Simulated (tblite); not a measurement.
## Geometry relaxation of CH10OSSi4 (part 1 of 3)

CH10OSSi4, computed with GFN2-xTB geometry optimisation, gas phase (tblite 0.8.0).

It belongs to a series of runs on one base structure; here: ring closed by a new Si-C bond.

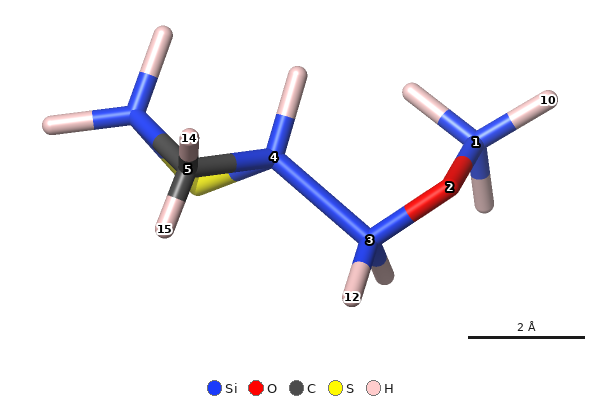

Fig. 1: The input geometry (stick view, seen at a tilt; atoms are numbered from 1 in the order of the input). Bond lengths as drawn: C–H 1.09 to 1.12 Å, C–Si 1.87 to 1.88 Å, H–Si 1.44 to 1.48 Å, O–Si 1.71 to 1.72 Å, Si–Si 2.22 Å and S–Si 2.15 to 2.16 Å.

Input
```
{"job": {"kind": "relax", "xc": "GFN2-xTB", "basis": "xTB"}, "charge": 0, "multiplicity": 1}
Si     2.938200     0.762100     0.654900
O      2.423100    -0.879500     0.730800
Si     1.355800    -1.103000    -0.585600
Si    -0.511400    -0.015100    -0.087500
C     -2.087300    -1.015700    -0.049100
Si    -2.951400     0.634500    -0.323600
S     -1.375900     1.042000    -1.751400
H      3.485100     0.953600    -0.688300
H      1.753700     1.625100     0.782300
H      3.949800     1.068000     1.657000
H      1.967600    -0.378600    -1.722200
H      1.101300    -2.510300    -0.880900
H     -0.417700     0.859300     1.098200
H     -2.346200    -1.478800     0.902300
H     -2.249000    -1.644800    -0.955600
H     -4.280700     0.566500    -0.883700
H     -2.762000     1.526900     0.830000
```

The first line tells a small driver script what to run in tblite; the rest is the geometry in Å.

Hardware: 1 CPU thread, shared host.

Launch command:
```bash
OMP_NUM_THREADS=1 python <driver script> task.json out
```

What the program printed
```
step      E/eV     max force
  0    -586.46520    2.505
  1    -586.64092    1.634
  2    -586.80976    1.277
  3    -586.88410    1.075
  4    -587.08000    0.868
  5    -587.15427    0.770
  6    -587.28121    0.749
  7    -587.33651    0.692
  8    -587.41947    0.598
  9    -587.48162    0.645
 10    -587.55517    0.667
 11    -587.61998    0.493
 12    -587.66867    0.467
 13    -587.70051    0.392
 14    -587.73047    0.387
 15    -587.75568    0.412
 16    -587.78047    0.417
 17    -587.80827    0.391
 18    -587.83096    0.319
 19    -587.84515    0.238
 20    -587.85613    0.261
 21    -587.86767    0.292
 22    -587.87795    0.245
 23    -587.88603    0.192
 24    -587.89220    0.159
 25    -587.89725    0.172
 26    -587.90257    0.192
 27    -587.90665    0.176
 28    -587.91044    0.180
 29    -587.91514    0.243
 30    -587.92077    0.275
 31    -587.92579    0.240
 32    -587.92936    0.153
 33    -587.93188    0.131
 34    -587.93465    0.157
 35    -587.93853    0.171
 36    -587.94306    0.216
 37    -587.94751    0.246
 38    -587.95200    0.214
 39    -587.95616    0.208
 40    -587.96049    0.192
 41    -587.96422    0.137
 42    -587.96672    0.119
 43    -587.96917    0.127
 44    -587.97281    0.167
 45    -587.97680    0.174
 46    -587.98037    0.141
 47    -587.98288    0.121
 48    -587.98480    0.127
 49    -587.98689    0.137
 50    -587.98948    0.134
 51    -587.99222    0.149
 52    -587.99499    0.144
 53    -587.99739    0.127
 54    -587.99886    0.107
 55    -588.00044    0.109
 56    -588.00234    0.126
 57    -588.00429    0.122
 58    -588.00582    0.086
 59    -588.00665    0.064
 60    -588.00723    0.067
 61    -588.00788    0.070
 62    -588.00934    0.080
 63    -588.01070    0.086
 64    -588.01208    0.082
 65    -588.01292    0.053
 66    -588.01348    0.056
 67    -588.01411    0.068
 68    -588.01521    0.086
 69    -588.01673    0.113
 70    -588.01816    0.094
 71    -588.01900    0.080
 72    -588.01950    0.061
 73    -588.02010    0.053
 74    -588.02112    0.048
 75    -588.02201    0.057
 76    -588.02278    0.052
 77    -588.02335    0.044
 78    -588.02381    0.055
 79    -588.02446    0.051
 80    -588.02517    0.046
 81    -588.02565    0.040
 82    -588.02592    0.033
 83    -588.02618    0.035
 84    -588.02651    0.041
 85    -588.02703    0.067
 86    -588.02789    0.087
 87    -588.02921    0.098
 88    -588.03021    0.126
 89    -588.03152    0.079
 90    -588.03215    0.054
 91    -588.03267    0.051
 92    -588.03334    0.071
 93    -588.03489    0.115
 94    -588.03627    0.111
 95    -588.03708    0.080
 96    -588.03832    0.086
 97    -588.03866    0.054
 98    -588.03913    0.039
 99    -588.03941    0.042
100    -588.03981    0.033
101    -588.04009    0.033
102    -588.04033    0.027
103    -588.04048    0.025
104    -588.04062    0.022
105    -588.04074    0.021
106    -588.04087    0.026
107    -588.04101    0.028
108    -588.04117    0.028
109    -588.04133    0.025
110    -588.04144    0.022
111    -588.04151    0.020
112    -588.04157    0.016
113    -588.04163    0.017
114    -588.04173    0.024
115    -588.04185    0.031
116    -588.04199    0.027
117    -588.04210    0.021
118    -588.04218    0.020
119    -588.04226    0.024
120    -588.04237    0.034
121    -588.04252    0.035
122    -588.04269    0.024
123    -588.04281    0.022
124    -588.04290    0.018
125    -588.04297    0.022
126    -588.04302    0.020
127    -588.04308    0.015
128    -588.04316    0.017
129    -588.04325    0.025
130    -588.04336    0.029
131    -588.04345    0.026
132    -588.04352    0.016
133    -588.04356    0.019
134    -588.04359    0.013
135    -588.04362    0.015
136    -588.04366    0.019
137    -588.04373    0.024
138    -588.04384    0.026
139    -588.04398    0.022
140    -588.04411    0.020
141    -588.04422    0.020
142    -588.04431    0.024
143    -588.04442    0.024
144    -588.04454    0.024
145    -588.04467    0.028
146    -588.04484    0.035
147    -588.04511    0.052
148    -588.04530    0.096
149    -588.04595    0.067
150    -588.04668    0.048
151    -588.04695    0.131
152    -588.04756    0.078
153    -588.04786    0.045
154    -588.04846    0.077
155    -588.04904    0.090
156    -588.05069    0.084
157    -588.05146    0.080
158    -588.05241    0.066
159    -588.05296    0.064
160    -588.05338    0.053
161    -588.05372    0.048
162    -588.05413    0.051
163    -588.05437    0.053
164    -588.05474    0.058
165    -588.05534    0.064
166    -588.05602    0.059
167    -588.05666    0.074
168    -588.05719    0.065
169    -588.05763    0.046
170    -588.05760    0.108
171    -588.05804    0.037
172    -588.05820    0.034
173    -588.05863    0.039
174    -588.05914    0.055
175    -588.05968    0.067
176    -588.06029    0.063
177    -588.06074    0.049
178    -588.06116    0.042
179    -588.06156    0.046
180    -588.06190    0.062
181    -588.06216    0.079
182    -588.06267    0.061
183    -588.06327    0.033
184    -588.06389    0.051
185    -588.06424    0.057
186    -588.06460    0.037
187    -588.06502    0.041
188    -588.06562    0.061
189    -588.06605    0.079
190    -588.06679    0.078
191    -588.06733    0.073
192    -588.06825    0.067
193    -588.06898    0.081
194    -588.07028    0.093
195    -588.07125    0.091
196    -588.07166    0.087
197    -588.07271    0.059
198    -588.07304    0.038
199    -588.07342    0.042
200    -588.07393    0.044
201    -588.07440    0.045
202    -588.07505    0.052
203    -588.07555    0.075
204    -588.07603    0.073
205    -588.07583    0.111
206    -588.07730    0.067
207    -588.07807    0.104
208    -588.07900    0.069
209    -588.08010    0.119
210    -588.08115    0.116
211    -588.08218    0.062
212    -588.08281    0.114
213    -588.08336    0.117
214    -588.08441    0.057
215    -588.08518    0.057
216    -588.08574    0.051
217    -588.08628    0.053
218    -588.08651    0.050
219    -588.08667    0.058
220    -588.08685    0.026
221    -588.08698    0.034
222    -588.08709    0.040
223    -588.08719    0.037
224    -588.08729    0.038
225    -588.08737    0.026
226    -588.08744    0.024
227    -588.08752    0.022
228    -588.08763    0.018
229    -588.08774    0.024
230    -588.08785    0.032
231    -588.08800    0.038
232    -588.08820    0.036
233    -588.08842    0.032
234    -588.08863    0.034
235    -588.08885    0.037
236    -588.08908    0.037
237    -588.08928    0.052
238    -588.08944    0.035
239    -588.08954    0.038
240    -588.08961    0.015
241    -588.08967    0.014
242    -588.08973    0.014
243    -588.08975    0.012
244    -588.08978    0.009
```

Trajectory as extended XYZ (Å, eV, eV/Å), 28 of the 245 frames kept, from step=0 to step=244
```
17
Properties=species:S:1:pos:R:3:forces:R:3 step=0 energy=-586.46520
Si    2.9382    0.7621    0.6549   -0.0130  -0.9920   0.2530
O     2.4231   -0.8795    0.7308   -0.5440   1.8160  -1.6380
Si    1.3558   -1.1030   -0.5856    1.3230  -0.3080   0.3790
Si   -0.5114   -0.0151   -0.0875    0.8320  -0.0510   0.0600
C    -2.0873   -1.0157   -0.0491   -0.9950  -0.3540   0.4690
Si   -2.9514    0.6345   -0.3236   -0.7090   0.2620  -0.3350
S    -1.3759    1.0420   -1.7514   -0.1110   0.7940  -0.0540
H     3.4851    0.9536   -0.6883    0.1510   0.0720   0.1530
H     1.7537    1.6251    0.7823    0.2520  -0.0890   0.1060
H     3.9498    1.0680    1.6570   -0.1430  -0.3600   0.0840
H     1.9676   -0.3786   -1.7222   -0.0680  -0.5520  -0.0130
H     1.1013   -2.5103   -0.8809    0.4060  -0.0280   0.2090
H    -0.4177    0.8593    1.0982   -0.1740  -0.0040   0.0180
H    -2.3462   -1.4788    0.9023    0.0070  -0.4900  -0.4020
H    -2.2490   -1.6448   -0.9556    0.2280   0.1940   1.0500
H    -4.2807    0.5665   -0.8837   -0.1080   0.1620  -0.1040
H    -2.7620    1.5269    0.8300   -0.3330  -0.0730  -0.2310
17
Properties=species:S:1:pos:R:3:forces:R:3 step=9 energy=-587.48162
Si    3.0336    0.8327    0.6471    0.1000   0.3850  -0.0750
O     2.4192   -0.6705    0.4717    0.0600  -0.0130  -0.0280
Si    1.4081   -1.1489   -0.7196    0.0310  -0.1940  -0.3900
Si   -0.5151   -0.0574   -0.1062    0.3300  -0.2380  -0.1130
C    -2.1823   -0.9817    0.0776   -0.0710   0.2330  -0.1520
Si   -3.1157    0.6240   -0.3760   -0.0130   0.0530   0.1600
S    -1.4211    1.2785   -1.5699   -0.2190  -0.1250  -0.0340
H     3.6727    1.0915   -0.6787   -0.1060   0.1090   0.6160
H     1.8422    1.7114    0.8730    0.6090  -0.2010  -0.0680
H     3.9593    0.8160    1.8029   -0.3200  -0.1520  -0.4020
H     2.0393   -0.6403   -1.9743   -0.2860  -0.3120   0.2670
H     1.3983   -2.6410   -0.7178    0.0930   0.5330   0.1220
H    -0.4573    0.8103    1.0698    0.1160   0.0530   0.2790
H    -2.4255   -1.5607    0.9660   -0.0080   0.2770  -0.0040
H    -2.2211   -1.6587   -0.7667   -0.2110  -0.2460  -0.1490
H    -4.4196    0.6545   -1.0239    0.2040  -0.0780  -0.0620
H    -3.0221    1.5521    0.7525   -0.3080  -0.0840   0.0330
17
Properties=species:S:1:pos:R:3:forces:R:3 step=18 energy=-587.83096
Si    3.1440    0.8863    0.6430    0.0930   0.2900  -0.0310
O     2.4802   -0.5303    0.2251    0.0360   0.1150  -0.0100
Si    1.4103   -1.1663   -0.8171    0.0410  -0.0510  -0.1590
Si   -0.5202   -0.1005   -0.1443    0.0160  -0.1450  -0.1600
C    -2.2367   -0.9338    0.0578   -0.1940  -0.0360   0.1230
Si   -3.2061    0.6584   -0.3678   -0.0300  -0.0900   0.0150
S    -1.4889    1.3525   -1.4793    0.0500   0.1330   0.0470
H     3.9170    1.3652   -0.5090    0.0010  -0.0550   0.1530
H     2.0793    1.8590    0.9390    0.1210  -0.1350  -0.0050
H     3.9207    0.5121    1.8160    0.0450   0.0330  -0.0020
H     1.9370   -0.9603   -2.1759   -0.1570   0.0850   0.0580
H     1.6228   -2.5780   -0.5117   -0.2200  -0.1290   0.0400
H    -0.3495    0.6566    1.1079    0.0390   0.0280   0.0700
H    -2.4634   -1.3946    1.0100    0.0160   0.0750   0.3100
H    -2.4024   -1.7276   -0.6654    0.0130   0.0850  -0.2560
H    -4.3917    0.6075   -1.2058    0.0550  -0.0800  -0.0630
H    -3.4595    1.5058    0.8050    0.0770  -0.1230  -0.1300
17
Properties=species:S:1:pos:R:3:forces:R:3 step=27 energy=-587.90665
Si    3.2191    0.9257    0.6493   -0.0010   0.0700  -0.0360
O     2.5046   -0.4168    0.0768    0.0630   0.0010  -0.0260
Si    1.4083   -1.1808   -0.8436   -0.0620   0.0510  -0.0100
Si   -0.5305   -0.1503   -0.1655   -0.0870   0.0730  -0.0390
C    -2.2699   -0.9203    0.0845   -0.0700  -0.0690   0.0190
Si   -3.2373    0.6453   -0.3928    0.0190  -0.0020  -0.0300
S    -1.4889    1.4091   -1.3963    0.0880   0.0460  -0.0110
H     4.0689    1.4613   -0.4161    0.0070  -0.0710   0.0700
H     2.1750    1.8981    0.9856    0.0520  -0.0720   0.0140
H     3.9484    0.4392    1.8189   -0.0130   0.0260  -0.0600
H     1.8161   -1.0206   -2.2377   -0.0030  -0.0050  -0.0400
H     1.5563   -2.5780   -0.4278   -0.0420   0.0250  -0.0070
H    -0.2940    0.5653    1.0962    0.0090   0.0780   0.1570
H    -2.4739   -1.3217    1.0712   -0.0160  -0.0460   0.0600
H    -2.4818   -1.7076   -0.6326    0.0630  -0.1370  -0.0290
H    -4.3472    0.5262   -1.3217    0.0130  -0.0330  -0.0320
H    -3.5805    1.4379    0.7793   -0.0180   0.0670   0.0000
17
Properties=species:S:1:pos:R:3:forces:R:3 step=36 energy=-587.94306
Si    3.2718    0.9288    0.6295    0.0100   0.0710  -0.0120
O     2.5410   -0.3394   -0.0758    0.0230   0.0000   0.0150
Si    1.3658   -1.1271   -0.8699   -0.0700   0.0110   0.0140
Si   -0.5554   -0.1244   -0.0932    0.0220   0.0620  -0.1650
C    -2.2862   -0.9438    0.1020    0.0270   0.0660   0.0550
Si   -3.2446    0.6207   -0.4308   -0.0550  -0.1290   0.0190
S    -1.4843    1.4707   -1.3170    0.1700  -0.1060   0.0800
H     4.2052    1.4818   -0.3514   -0.0580  -0.0290   0.0110
H     2.2399    1.8905    1.0273    0.0540  -0.0480  -0.0580
H     3.9646    0.3858    1.7948   -0.0180  -0.0690  -0.0100
H     1.7176   -1.0713   -2.2886   -0.0340   0.0330   0.0060
H     1.4724   -2.5095   -0.3905    0.0220   0.0090  -0.0010
H    -0.2991    0.5486    1.1904   -0.0600   0.0500   0.1070
H    -2.5086   -1.3089    1.1018   -0.0120   0.0340   0.0070
H    -2.4539   -1.7816   -0.5741    0.0570   0.0880  -0.0300
H    -4.2860    0.4540   -1.4258   -0.0400  -0.0280  -0.0530
H    -3.6673    1.4371    0.6988   -0.0380  -0.0150   0.0150
17
Properties=species:S:1:pos:R:3:forces:R:3 step=45 energy=-587.97680
Si    3.3401    0.9033    0.6037   -0.0340   0.0970  -0.0590
O     2.5795   -0.2551   -0.2410    0.0160  -0.0380   0.0020
Si    1.3212   -1.0572   -0.8725   -0.0780   0.0060   0.0660
Si   -0.5436   -0.0555    0.0262   -0.1110  -0.0080  -0.1340
C    -2.2617   -0.9198    0.1489   -0.0050   0.0040  -0.0100
Si   -3.2663    0.5733   -0.4916    0.0530  -0.0820   0.0010
S    -1.4571    1.5044   -1.2237   -0.0420   0.0010   0.0830
H     4.3142    1.4937   -0.3110   -0.0030  -0.0530   0.0140
H     2.3300    1.8797    1.0158    0.0360  -0.0240   0.0180
H     3.9511    0.2282    1.7449    0.0030  -0.0210  -0.0020
H     1.5526   -1.0818   -2.3158   -0.0230   0.0660  -0.0050
H     1.4255   -2.4214   -0.3503    0.0570  -0.0820   0.0240
H    -0.3783    0.5449    1.3595    0.0570   0.1020   0.0560
H    -2.5314   -1.2733    1.1434    0.0010   0.0350  -0.0770
H    -2.3434   -1.7753   -0.5209   -0.0060   0.0280   0.0150
H    -4.2142    0.3427   -1.5756    0.0920   0.0000   0.0540
H    -3.8253    1.3813    0.5874   -0.0150  -0.0300  -0.0440
```

Cost: the GFN2-xTB geometry optimisation behind this (17 atoms in its input) took 4.9 s (wall time) on one thread of Arm Neoverse N1, with a peak memory of 0.18 GiB. The machine was shared with other jobs.
